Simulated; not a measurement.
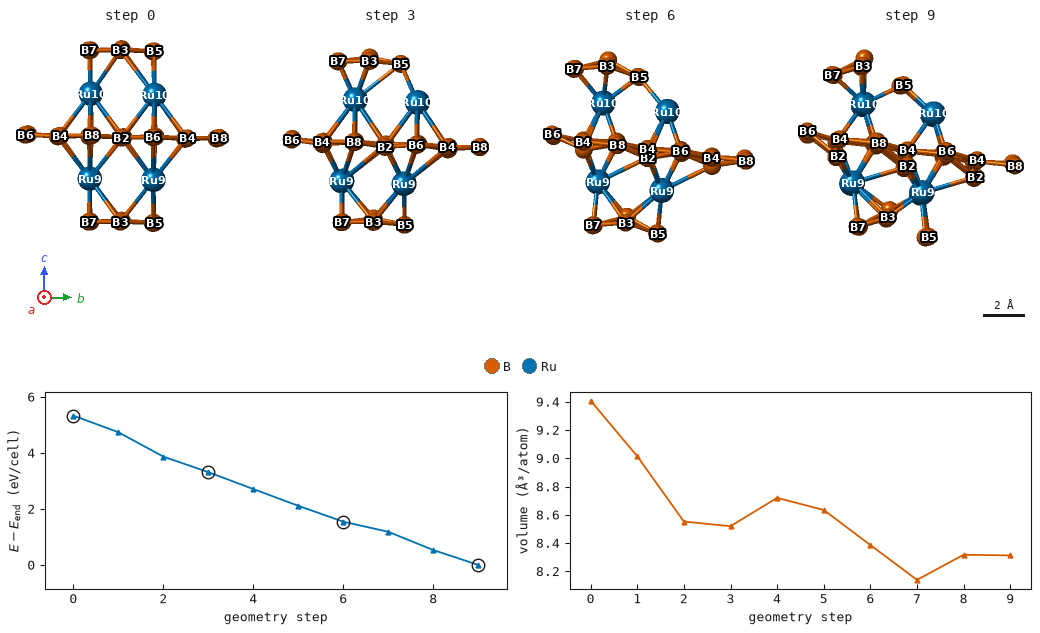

Frames of a relaxation of a crystal of B$_{4}$Ru (a generated structure, set up in P1) (coarse preliminary run), marked on the history of the run. The picture is a ball-and-stick view of the atoms within 5.0 Å of the atom that moves most (axes of the cell of the calculation, reduced to other axes), seen along the a axis. Lengths and directions refer to the drawn axes.

These are results of an electronic-structure code, DFT PBE, scalar-relativistic, plane waves, PAW, not measurements.

The input:
```yaml
crystal:
  lattice:
    - [3.5735163089, -0.0559070718, 0.0234822811]
    - [-1.8351750989, 3.1430407413, -0.0374481724]
    - [0.0544624234, -0.0688458843, 8.4538560526]
  atoms:
    - { symbol: B, position: [0.4829914099, -0.0198302592, 0.0097708212] }
    - { symbol: B, position: [0.4919871509, -0.0153178952, 0.4927991721] }
    - { symbol: B, position: [0.0359513405, 0.5112924148, 0.0026621279] }
    - { symbol: B, position: [-0.0317652027, 0.4923882711, 0.4968726767] }
    - { symbol: B, position: [0.5026255154, 0.50930411, -0.0001973297] }
    - { symbol: B, position: [0.5222300977, 0.5074432601, 0.4987058023] }
    - { symbol: B, position: [0.0145867157, -0.0024776643, -0.0011152579] }
    - { symbol: B, position: [-0.0174402787, 0.0100692453, 0.5033121949] }
    - { symbol: Ru, position: [0.0027189086, -0.0014789831, 0.2509587815] }
    - { symbol: Ru, position: [-0.0038856572, 0.0086075005, 0.746231011] }
basis:
  ecutwfc: 420
kpoints:
  mp_grid: { grid: [6, 6, 4] }
hamiltonian:
  xc: pbe
scf:
  occupations: { method: gaussian, width: 0.2 }
  lower_state_search: "off"
output:
  forces: true
  stress: true
  eigenvalues: true
relax:
  adjacent_minimum: "off"
  f_tol: 0.025
  max_steps: 60
  cell: { stress_tol: 0.25 }
```

Launched with:
```bash
dft run input.yaml --threads 1 --pin off --max-ram 2560MiB --backend cpu --events-out ev --progress --plain --runs-dir out
```

Describe the path.

The run was cut off at its time limit before the relaxation converged, so the last structure is only a point on the way. B2 moves most relative to the cell: 1.06 Å along [2 2 −1]. Largest moves by element: B 1.06 Å, Ru 0.84 Å. The drawn cell changes as follows: a 3.543 → 3.372 Å (−4.8 %), b 3.574 → 3.730 Å (+4.4 %), c 8.454 → 7.578 Å (−10.4 %), α 90.8° → 107.1°, β 90.5° → 88.7°, γ 118.5° → 113.4°; the volume changes by −11.6 %. Some distances before and after: B7–Ru10 4.066 → 2.188 Å, B1–B2 4.084 → 2.290 Å, B1–Ru10 2.881 → 4.508 Å, B2–Ru9 3.790 → 2.283 Å. New bonds form, among them: B2–Ru9 (3.79 → 2.28 Å), B5–Ru10 (3.75 → 2.28 Å), B7–Ru10 (4.07 → 2.19 Å). Among the angles between lasting bonds that change: Ru9–B8–Ru10 175.9° → 117.1°, Ru9–B7–Ru10 176.3° → 126.3°, B4–B2–Ru9 105.8° → 155.2°. The space group stays P1 (No. 1). Over 9 geometry steps the energy falls by 5.330 eV per cell of the calculation. The largest force component goes from 2.5 to 0.67 eV/Å. Pressure: −7.74 GPa at the start and 2.96 GPa at the end. Cost: 9.8 min on 1 thread of Intel(R) Xeon(R) Processor @ 2.50GHz (Skylake/Cascade Lake) (shared host), peak memory 0.5 GiB. From step 0 to 3: B and Ru atoms move most (0.41 Å), volume −9.4 %, energy −2.016 eV per cell of the calculation. From step 3 to 6: B atoms move most (0.53 Å), volume −1.6 %, energy −1.770 eV per cell of the calculation. From step 6 to 9: B2 moves most (0.42 Å), volume −0.9 %, energy −1.544 eV per cell of the calculation.

```csv
step,"E − E(0), meV/atom","largest force component, eV/Å","pressure, GPa","volume, Å³/atom"
0,0.00,2.5436,-7.74,9.407
1,-59.22,1.7632,-1.98,9.014
2,-146.28,1.3367,7.03,8.552
3,-201.65,0.9860,6.97,8.519
4,-262.13,0.8069,-1.24,8.720
5,-321.84,1.0877,-3.04,8.634
6,-378.66,1.1329,0.29,8.385
7,-414.72,1.1226,7.56,8.139
8,-479.85,0.6556,0.87,8.317
9,-533.04,0.6657,2.96,8.312
```
